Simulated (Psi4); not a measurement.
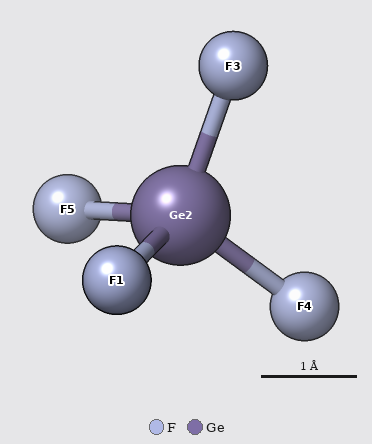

The structure (ball-and-stick view, seen at a tilt; atoms are numbered from 1 in the order of the input). Sticks mark near contacts.

**Run report: GeF₄ (charge −1), single-point calculation**

System: GeF₄, charge −1, multiplicity 2.
Method: PBE0/def2-SVPD, UKS (Psi4 1.11).

The geometry was optimised with PBE0/def2-SVPD.

Log:
```
Psi4 1.11 release

   => Loading Basis Set <=

    Name: DEF2-SVPD
    Role: ORBITAL
    Keyword: BASIS

         ---------------------------------------------------------
                                   SCF
                              UKS Reference
                        1 Threads,   1525 MiB Core
         ---------------------------------------------------------

  ==> Geometry <==

    Molecular point group: c1
    Full point group: C1

    Geometry (in Angstrom), charge = -1, multiplicity = 2:

       Center              X                  Y                   Z               Mass
    ------------   -----------------  -----------------  -----------------  -----------------
         F            0.000012713839     0.000186267029    -1.704446101840    18.998403162730
         GE           0.000012713839     0.000186267029    -0.000055101840    73.921177761000
         F            0.000012713839    -1.606317920663     0.568463654769    18.998403162730
         F            1.392041738468     0.802531726726     0.568466889706    18.998403162730
         F           -1.392116634617     0.802875177672     0.567729953955    18.998403162730

  Running in c1 symmetry.

  Rotational constants: A =      0.11461  B =      0.11457  C =      0.11449 [cm^-1]
  Rotational constants: A =   3435.89156  B =   3434.68966  C =   3432.43638 [MHz]
  Nuclear repulsion =  450.100076623511086

  Charge       = -1
  Multiplicity = 2
  Electrons    = 69
  Nalpha       = 35
  Nbeta        = 34

  ==> Algorithm <==

  SCF Algorithm Type is DF.
  DIIS enabled.
  MOM disabled.
  Fractional occupation disabled.
  Guess Type is SAD.
  Energy threshold   = 1.00e-06
  Density threshold  = 1.00e-06
  Integral threshold = 1.00e-12

  ==> Primary Basis <==

  Basis Set: DEF2-SVPD
    Blend: DEF2-SVPD
    Number of shells: 50
    Number of basis functions: 130
    Number of Cartesian functions: 142
    Spherical Harmonics?: true
    Max angular momentum: 2

  ==> DFT Potential <==

   => LibXC <=

    Version 7.1.2

   => Composite Functional: PBE0 <=

    PBE0 Hyb-GGA Exchange-Correlation Functional

    Deriv               =              1
    GGA                 =           TRUE
    Meta                =          FALSE

    Exchange Hybrid     =           TRUE
    MP2 Hybrid          =          FALSE

   => Exchange Functionals <=

    0.7500   Perdew, Burke & Ernzerhof

   => Exact (HF) Exchange <=

    0.2500               HF

   => Correlation Functionals <=

    1.0000   Perdew, Burke & Ernzerhof

   => LibXC Density Thresholds  <==

    XC_HYB_GGA_XC_PBEH:  1.00E-15

   => Molecular Quadrature <=

    Radial Scheme          =       TREUTLER
    Pruning Scheme         =           NONE
    Nuclear Scheme         =       TREUTLER

    Blocking Scheme        =         OCTREE
    BS radius alpha        =              1
    Pruning alpha          =              1
    Radial Points          =             75
    Spherical Points       =            302
    Total Points           =         109838
    Total Blocks           =            888
    Max Points             =            256
    Max Functions          =            127
    Weights Tolerance      =       1.00E-15

   => Loading Basis Set <=

    Name: (DEF2-SVPD AUX)
    Role: JKFIT
    Keyword: DF_BASIS_SCF

  ==> Integral Setup <==

  DFHelper Memory: AOs need 0.078 GiB; user supplied 0.793 GiB.
  SCF_SUBTYPE=INCORE selected. In-core MEM_DF algorithm will be used.
  Using in-core AOs.

  ==> MemDFJK: Density-Fitted J/K Matrices <==

    J tasked:                   Yes
    K tasked:                   Yes
    wK tasked:                   No
    Memory [MiB]:               811
    Algorithm:                 Core
    Schwarz Cutoff:           1E-12
    Mask sparsity (%):       1.4438
    Fitting Condition:        1E-10

   => Auxiliary Basis Set <=

  Basis Set: (DEF2-SVPD AUX)
    Blend: DEF2-UNIVERSAL-JKFIT
    Number of shells: 160
    Number of basis functions: 574
    Number of Cartesian functions: 743
    Spherical Harmonics?: true
    Max angular momentum: 5

  Cached 100.0% of DFT collocation blocks in 0.325 [GiB].

  Minimum eigenvalue in the overlap matrix is 5.4361775224E-04.
  Reciprocal condition number of the overlap matrix is 7.8290243923E-05.
    Using symmetric orthogonalization.

  ==> Pre-Iterations <==

  SCF Guess: Superposition of Atomic Densities via on-the-fly atomic UHF (no occupation information).

   -------------------------
    Irrep   Nso     Nmo
   -------------------------
     A        130     130
   -------------------------
    Total     130     130
   -------------------------

  ==> Iterations <==

                           Total Energy        Delta E     RMS |[F,P]|

   @DF-UKS iter SAD: -2471.80245196565329   -2.47180e+03   0.00000e+00
   @DF-UKS iter   1: -2474.07193192103387   -2.26948e+00   1.88460e-02 ADIIS/DIIS
   @DF-UKS iter   2: -2473.07564732111632    9.96285e-01   2.92750e-02 ADIIS/DIIS
   @DF-UKS iter   3: -2475.33431846853819   -2.25867e+00   1.31352e-03 ADIIS/DIIS
   @DF-UKS iter   4: -2475.33762014884815   -3.30168e-03   7.75339e-04 ADIIS/DIIS
   @DF-UKS iter   5: -2475.34078164030507   -3.16149e-03   4.68631e-05 DIIS
   @DF-UKS iter   6: -2475.34080289949588   -2.12592e-05   1.19104e-05 DIIS
   @DF-UKS iter   7: -2475.34080455243702   -1.65294e-06   4.04550e-06 DIIS
   @DF-UKS iter   8: -2475.34080479874547   -2.46308e-07   5.99789e-07 DIIS
  Energy and wave function converged.

  ==> Post-Iterations <==

   Electrons on quadrature grid:
      Nalpha   =   34.9999790246 ; deviation = -2.098e-05
      Nbeta    =   33.9999767004 ; deviation = -2.330e-05
      Ntotal   =   68.9999557250 ; deviation = -4.428e-05

   @Spin Contamination Metric:   9.763264386E-04
   @S^2 Expected:                7.500000000E-01
   @S^2 Observed:                7.509763264E-01
   @S   Expected:                5.000000000E-01
   @S   Observed:                5.000000000E-01

    Orbital Energies [Eh]
    ---------------------

    Alpha Occupied:

       1A   -398.940393     2A    -49.773131     3A    -44.267613
       4A    -44.267611     5A    -44.267610     6A    -24.589808
       7A    -24.589776     8A    -24.589761     9A    -24.589744
      10A     -6.168739    11A     -4.325265    12A     -4.325260
      13A     -4.325258    14A     -1.141851    15A     -1.141811
      16A     -1.141803    17A     -1.120870    18A     -1.120865
      19A     -1.032088    20A     -0.984785    21A     -0.984766
      22A     -0.984728    23A     -0.428485    24A     -0.333438
      25A     -0.333418    26A     -0.333391    27A     -0.271511
      28A     -0.271471    29A     -0.266067    30A     -0.266059
      31A     -0.266027    32A     -0.247716    33A     -0.247709
      34A     -0.247694    35A      0.061937

    Alpha Virtual:

      36A      0.212102    37A      0.218473    38A      0.218532
      39A      0.218564    40A      0.254592    41A      0.254642
      42A      0.254649    43A      0.318902    44A      0.326447
      45A      0.326506    46A      0.332767    47A      0.332881
      48A      0.332952    49A      0.375760    50A      0.375818
      51A      0.375847    52A      0.400919    53A      0.400920
      54A      0.400925    55A      0.462268    56A      0.462376
      57A      0.508068    58A      0.576881    59A      0.576935
      60A      0.577020    61A      0.672930    62A      0.685957
      63A      0.686008    64A      0.686039    65A      0.687697
      66A      0.687795    67A      0.789601    68A      0.789618
      69A      0.789671    70A      0.817013    71A      0.817187
      72A      0.817283    73A      0.888593    74A      0.888864
      75A      0.935096    76A      0.935150    77A      0.935178
      78A      1.026003    79A      1.026017    80A      1.026222
      81A      1.051905    82A      1.069938    83A      1.070052
      84A      1.070208    85A      1.181000    86A      1.181126
      87A      1.194047    88A      1.194068    89A      1.194087
      90A      1.559308    91A      1.559417    92A      1.559504
      93A      1.789474    94A      1.789878    95A      1.790133
      96A      1.863383    97A      1.863395    98A      1.989596
      99A      1.997159   100A      1.997212   101A      1.997289
     102A      2.191254   103A      2.191623   104A      2.191813
     105A      2.352971   106A      2.807579   107A      2.807756
     108A      2.807859   109A      2.982255   110A      2.982738
     111A      3.519200   112A      3.520477   113A      3.520558
     114A      3.520575   115A      3.541497   116A      3.541627
     117A      3.541849   118A      3.541862   119A      3.541910
     120A      3.557430   121A      3.557562   122A      3.565046
     123A      3.565095   124A      3.565117   125A      3.627512
     126A      3.627543   127A      3.627596   128A      3.806485
     129A      3.806600   130A      3.806840

    Beta Occupied:

       1A   -398.939081     2A    -49.772032     3A    -44.267012
       4A    -44.267009     5A    -44.267008     6A    -24.586155
       7A    -24.586115     8A    -24.586099     9A    -24.586083
      10A     -6.165864    11A     -4.323466    12A     -4.323464
      13A     -4.323461    14A     -1.138602    15A     -1.138562
      16A     -1.138553    17A     -1.118369    18A     -1.118367
      19A     -1.022840    20A     -0.976970    21A     -0.976950
      22A     -0.976909    23A     -0.416564    24A     -0.323310
      25A     -0.323287    26A     -0.323256    27A     -0.268427
      28A     -0.268387    29A     -0.258894    30A     -0.258886
      31A     -0.258869    32A     -0.245057    33A     -0.245051
      34A     -0.245033

    Beta Virtual:

      35A      0.131699    36A      0.232632    37A      0.232674
      38A      0.232695    39A      0.236553    40A      0.266279
      41A      0.266313    42A      0.266317    43A      0.329945
      44A      0.332698    45A      0.332754    46A      0.349127
      47A      0.349209    48A      0.349260    49A      0.386501
      50A      0.386578    51A      0.386617    52A      0.407890
      53A      0.407892    54A      0.407895    55A      0.470440
      56A      0.470547    57A      0.518543    58A      0.585196
      59A      0.585246    60A      0.585337    61A      0.683393
      62A      0.695837    63A      0.695878    64A      0.695908
      65A      0.697298    66A      0.697371    67A      0.798592
      68A      0.798609    69A      0.798673    70A      0.821792
      71A      0.821972    72A      0.822065    73A      0.893156
      74A      0.893431    75A      0.941816    76A      0.941868
      77A      0.941897    78A      1.036167    79A      1.036180
      80A      1.036369    81A      1.061398    82A      1.074611
      83A      1.074727    84A      1.074877    85A      1.188211
      86A      1.188333    87A      1.205589    88A      1.205598
      89A      1.205608    90A      1.562441    91A      1.562549
      92A      1.562635    93A      1.795370    94A      1.795762
      95A      1.796023    96A      1.868930    97A      1.868946
      98A      1.993465    99A      2.000833   100A      2.000884
     101A      2.000962   102A      2.202284   103A      2.202647
     104A      2.202838   105A      2.365091   106A      2.816185
     107A      2.816357   108A      2.816458   109A      2.991306
     110A      2.991771   111A      3.522832   112A      3.522912
     113A      3.522928   114A      3.526007   115A      3.543955
     116A      3.543970   117A      3.544013   118A      3.544100
     119A      3.544182   120A      3.562327   121A      3.562508
     122A      3.570696   123A      3.570750   124A      3.570772
     125A      3.632439   126A      3.632470   127A      3.632524
     128A      3.813356   129A      3.813470   130A      3.813698

    Final Occupation by Irrep:
              A
    DOCC [    34 ]
    SOCC [     1 ]
    NA   [    35 ]
    NB   [    34 ]

  @DF-UKS Final Energy: -2475.34080479874547

   => Energetics <=

    Nuclear Repulsion Energy =            450.1000766235110859
    One-Electron Energy =               -4362.6085071484403670
    Two-Electron Energy =                1528.3049893311649612
    DFT Exchange-Correlation Energy =     -91.1373636049815872
    Empirical Dispersion Energy =           0.0000000000000000
    VV10 Nonlocal Energy =                  0.0000000000000000
    Total Energy =                      -2475.3408047987459213

  UHF NO Occupations:
  HONO-2 :   33  A 1.9998849
  HONO-1 :   34  A 1.9998848
  HONO-0 :   35  A 1.0000000
  LUNO+0 :   36  A 0.0001152
  LUNO+1 :   37  A 0.0001151
  LUNO+2 :   38  A 0.0001149
  LUNO+3 :   39  A 0.0000300

Computation Completed

Properties will be evaluated at   0.000000,   0.000000,   0.000000 [a0]

Properties computed using the SCF density matrix

 Multipole Moments:

 ------------------------------------------------------------------------------------
     Multipole            Electronic (a.u.)      Nuclear  (a.u.)        Total (a.u.)
 ------------------------------------------------------------------------------------

 L = 1.  Multiply by 2.5417464519 to convert [e a0] to [Debye]
 Dipole X            :         -0.0000163           -0.0000725           -0.0000888
 Dipole Y            :         -0.0000223           -0.0010624           -0.0010847
 Dipole Z            :          0.0001967            0.0003143            0.0005109
 Magnitude           :                                                    0.0012023

 ------------------------------------------------------------------------------------

	total time  =         17 seconds =       0.28 minutes

  Variable Map:
  ----------------------------------------------------------------------------
  "CURRENT ENERGY"              =>   -2475.340804798745
  "CURRENT REFERENCE ENERGY"    =>   -2475.340804798745
  "DD SOLVATION ENERGY"         =>       0.000000000000
  "DFT FUNCTIONAL TOTAL ENERGY" =>   -2475.340804798746
  "DFT TOTAL ENERGY"            =>   -2475.340804798746
  "DFT VV10 ENERGY"             =>       0.000000000000
  "DFT XC ENERGY"               =>     -91.137363604982
  "GRID ELECTRONS ALPHA"        =>      34.999979024592
  "GRID ELECTRONS BETA"         =>      33.999976700407
  "GRID ELECTRONS TOTAL"        =>      68.999955724999
  "NUCLEAR REPULSION ENERGY"    =>     450.100076623511
  "ONE-ELECTRON ENERGY"         =>   -4362.608507148440
  "PCM POLARIZATION ENERGY"     =>       0.000000000000
  "PE ENERGY"                   =>       0.000000000000
  "SCF ITERATION ENERGY"        =>   -2475.340804798745
  "SCF ITERATIONS"              =>       8.000000000000
  "SCF TOTAL ENERGY"            =>   -2475.340804798745
  "TWO-ELECTRON ENERGY"         =>    1528.304989331165
  "XC GRID RADIAL POINTS"       =>      75.000000000000
  "XC GRID SPHERICAL POINTS"    =>     302.000000000000
  "XC GRID TOTAL POINTS"        =>  109838.000000000000

  Array Variable Map:
  ----------------------------------------------------------------------------
  "CURRENT DIPOLE"              =>      -0.000088798191 ... 0.000510934914 1 by 3
  "SCF DIPOLE"                  =>      -0.000088798191 ... 0.000510934914 1 by 3
  "SCF TOTAL ENERGIES"          =>   -2471.802451965653 ... -2475.340804798745 1 by 9

    Psi4 run time: 0:00:17.99
```

This output came from the following input.

Input file (job.inp):
```
memory 1.6 GB

molecule molecule1 {
  -1 2
  F
  Ge 1 1.704391
  F 2 1.704133 1 109.48814
  F 2 1.704324 3 109.42152 1 -119.998
  F 2 1.704322 3 109.44185 4 -120.0237
  symmetry c1
}

set basis def2-SVPD
set reference uks

e = energy('pbe0')
print_variables()
```

Launched with:
```bash
psi4 job.inp job.out -n 1
```

Results in brief:

- outcome: converged
- total energy: −2475.340805 hartree
- basis functions: 130
- ⟨S²⟩: 0.751
- hardware: 1 thread of AMD EPYC (Zen 3), 176 GiB of memory available, shared host
- wall time: 21 s
- peak memory: 0.61 GiB

Remarks:

Further notes kept with the run: unbound anion.
